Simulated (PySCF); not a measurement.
**Run report: C₂H₂F₃O₂ (charge +1), geometry relaxation**

C₂H₂F₃O₂, charge +1, SMILES OC(=[OH+])C(F)(F)F, computed with PBE0-D3(BJ)/def2-SVP geometry optimisation, gas phase (PySCF 2.14.0).

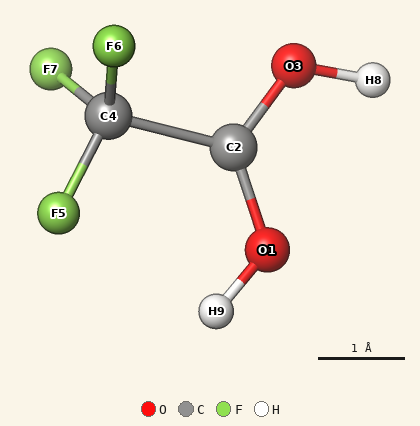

The starting structure (ball-and-stick view, seen at a tilt; atoms are numbered from 1 in the order of the input).

Input
```
{"job": {"xc": "PBE0", "basis": "def2-SVP", "d3": "d3bj", "grid": 1, "kind": "geom"}, "charge": 1, "multiplicity": 1}
O      0.609214     0.866407    -1.450646
C      0.471762     0.028001    -0.515475
O      1.283900    -0.892267    -0.288767
C     -0.781980     0.100767     0.453095
F     -1.519197     1.133167     0.051529
F     -1.481145    -1.007147     0.361151
F     -0.380261     0.296904     1.687934
H      2.085292    -0.989095    -0.861205
H     -0.064704     1.575574    -1.586306
```

The first line tells a small driver script what to run in PySCF; the rest is the geometry in Å.

Hardware: 1 CPU thread, shared host.

Command:
```bash
OMP_NUM_THREADS=1 python <driver script> task.json out
```

What the program printed
```
step   0  E = -526.16962819  max force = 0.025291
step   1  E = -526.16776691  max force = 0.027162
step   2  E = -526.17053889  max force = 0.019282
step   3  E = -526.17165257  max force = 0.017904
step   4  E = -526.17246441  max force = 0.002869
step   5  E = -526.17249401  max force = 0.001511
step   6  E = -526.17250344  max force = 0.000377
optimisation converged
```

Trajectory as extended XYZ (Å, eV, eV/Å), 7 frames, from step=0 to step=6
```
9
Properties=species:S:1:pos:R:3:forces:R:3 step=0 energy=-14317.80487
O     0.6092    0.8664   -1.4506    0.4718  -0.1705  -0.2251
C     0.4718    0.0280   -0.5155   -1.3005   0.7539   0.3314
O     1.2839   -0.8923   -0.2888    0.5664  -0.4238  -0.0657
C    -0.7820    0.1008    0.4531   -0.3105   0.0756   0.1942
F    -1.5192    1.1332    0.0515    0.3435  -0.2043  -0.0902
F    -1.4811   -1.0071    0.3612    0.4550   0.2692  -0.1443
F    -0.3803    0.2969    1.6879    0.1471  -0.1132  -0.4950
H     2.0853   -0.9891   -0.8612   -0.3574   0.2368   0.0681
H    -0.0647    1.5756   -1.5863   -0.0154  -0.4237   0.4266
9
Properties=species:S:1:pos:R:3:forces:R:3 step=1 energy=-14317.75422
O    -0.6193    1.3990   -0.9240   -0.8425   0.3996   0.3032
C     0.1371    0.4537   -0.6245    1.2708  -1.3967   0.2991
O     1.2187    0.1757   -1.2217   -0.4811   0.8756  -0.4139
C    -0.1125   -0.5681    0.5202    0.7998  -0.2224  -0.4763
F    -1.2324   -0.2938    1.1373   -0.2078   0.0985   0.0852
F    -0.1389   -1.7430   -0.0667   -0.4057  -0.0542   0.2741
F     0.9292   -0.4912    1.3139   -0.3344   0.0695   0.2922
H     1.4411    0.7748   -1.9691    0.0635  -0.0724   0.0243
H    -1.4028    1.4057   -0.3151    0.1374   0.3025  -0.3879
9
Properties=species:S:1:pos:R:3:forces:R:3 step=2 energy=-14317.82965
O    -0.5927    1.3871   -0.9332   -0.8174   0.0667   0.6025
C     0.1551    0.4289   -0.6161    0.9915  -0.4453  -0.4117
O     1.2220    0.2100   -1.2566   -0.2067   0.1141   0.0768
C    -0.1056   -0.5902    0.5340    0.6166  -0.3289  -0.2531
F    -1.2314   -0.2893    1.1334   -0.1837   0.1555   0.0142
F    -0.1560   -1.7778   -0.0232   -0.2342   0.1304   0.1232
F     0.9151   -0.5209    1.3538   -0.2451   0.1271   0.0704
H     1.4017    0.8355   -1.9929   -0.0001  -0.0302   0.0338
H    -1.3883    1.4295   -0.3489    0.0791   0.2107  -0.2561
9
Properties=species:S:1:pos:R:3:forces:R:3 step=3 energy=-14317.85995
O    -0.6207    1.3540   -0.8780    0.9207  -0.3256  -0.4017
C     0.1967    0.4079   -0.6386   -0.5494   0.1878   0.2695
O     1.2533    0.2238   -1.2945   -0.2754   0.2477  -0.0428
C    -0.0814   -0.5983    0.5159    0.0915  -0.1219  -0.0391
F    -1.2206   -0.2186    1.0566   -0.4030   0.0830   0.2349
F    -0.1970   -1.8024    0.0158    0.1762   0.1517   0.0322
F     0.8849   -0.5212    1.3931    0.0007  -0.0708  -0.1653
H     1.4146    0.8643   -2.0199    0.0364   0.0509  -0.0678
H    -1.4100    1.4031   -0.3003    0.0023  -0.2028   0.1802
9
Properties=species:S:1:pos:R:3:forces:R:3 step=4 energy=-14317.88204
O    -0.5986    1.3552   -0.8932    0.0854  -0.0257  -0.0293
C     0.1917    0.4045   -0.6319   -0.0675   0.1032  -0.0219
O     1.2444    0.2266   -1.2939   -0.0043  -0.0247   0.0056
C    -0.0924   -0.5975    0.5234    0.1475  -0.0795  -0.0970
F    -1.2364   -0.2278    1.0728   -0.0931   0.0249   0.0393
F    -0.1882   -1.7966    0.0124    0.0061   0.0441   0.0568
F     0.8843   -0.5195    1.3868   -0.0432  -0.0156   0.0020
H     1.4010    0.8723   -2.0173   -0.0020   0.0028   0.0005
H    -1.3859    1.3955   -0.3089   -0.0289  -0.0294   0.0439
9
Properties=species:S:1:pos:R:3:forces:R:3 step=5 energy=-14317.88285
O    -0.5972    1.3571   -0.8910    0.0121   0.0096  -0.0010
C     0.1930    0.4069   -0.6339   -0.0191  -0.0015   0.0088
O     1.2439    0.2263   -1.2978    0.0086  -0.0074  -0.0059
C    -0.0917   -0.5963    0.5211    0.0722  -0.0777  -0.0132
F    -1.2395   -0.2261    1.0673   -0.0583   0.0306   0.0047
F    -0.1865   -1.7969    0.0162    0.0092   0.0307   0.0025
F     0.8790   -0.5186    1.3905   -0.0101   0.0162  -0.0081
H     1.4008    0.8724   -2.0209    0.0012  -0.0005   0.0002
H    -1.3820    1.3881   -0.3011   -0.0158   0.0002   0.0118
9
Properties=species:S:1:pos:R:3:forces:R:3 step=6 energy=-14317.88310
O    -0.5954    1.3582   -0.8870   -0.0167   0.0194   0.0145
C     0.1936    0.4062   -0.6346    0.0057  -0.0099  -0.0007
O     1.2424    0.2245   -1.3015    0.0124  -0.0070  -0.0092
C    -0.0909   -0.5972    0.5199    0.0010  -0.0065  -0.0103
F    -1.2441   -0.2248    1.0587   -0.0057  -0.0139   0.0040
F    -0.1816   -1.7982    0.0179    0.0070   0.0068   0.0060
F     0.8747   -0.5139    1.3936   -0.0064   0.0066   0.0041
H     1.3996    0.8716   -2.0237   -0.0007  -0.0011   0.0022
H    -1.3783    1.3863   -0.2930    0.0035   0.0056  -0.0105
```

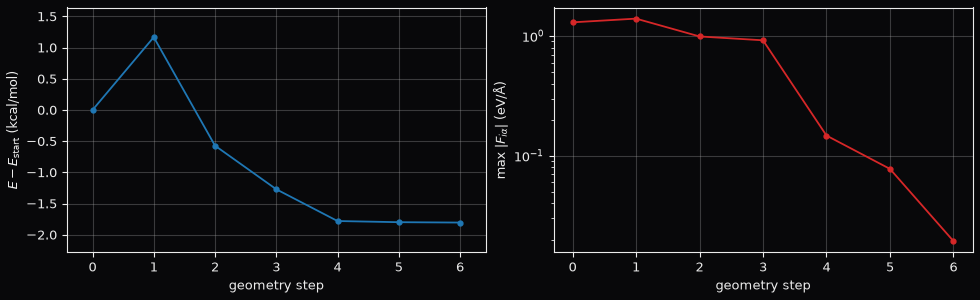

Progress of the relaxation, step by step (steps are counted from 0).

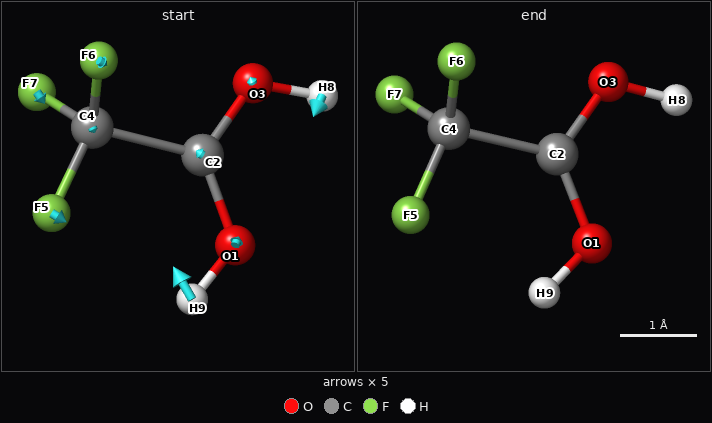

Before (left) and after (right) the relaxation, at one scale (ball-and-stick view, seen at a tilt). The teal arrows give the displacements, magnified 5 times. Over 6 geometry steps the energy falls by 1.80 kcal/mol. Largest force component: 1.3 eV/Å at the start, 0.019 eV/Å at the end. The atom that moves furthest after the best rigid fit is H9 (0.10 Å). Largest moves by element: H 0.10 Å, F 0.05 Å, O 0.03 Å, C 0.02 Å. Distances before and after: C2–C4 1.586 → 1.556 Å, C4–F6 1.313 → 1.305 Å, C2–O3 1.248 → 1.256 Å, O1–H9 0.988 → 0.983 Å. Among the angles that change: C2–O1–H9 120.3° → 113.5°, C2–O3–H8 119.6° → 115.4°. (Atoms are counted from 1 in the order of the input.)

Results in brief

```json
{"quantity": "outcome", "value": "converged"}
{"quantity": "total energy", "value": "−526.172503 hartree"}
{"quantity": "point group", "value": "Cs"}
{"quantity": "wall time", "value": "27 s"}
{"quantity": "peak memory", "value": "0.5 GiB"}
```

Hardware: one thread of Arm Neoverse V1. The machine was shared with other jobs.
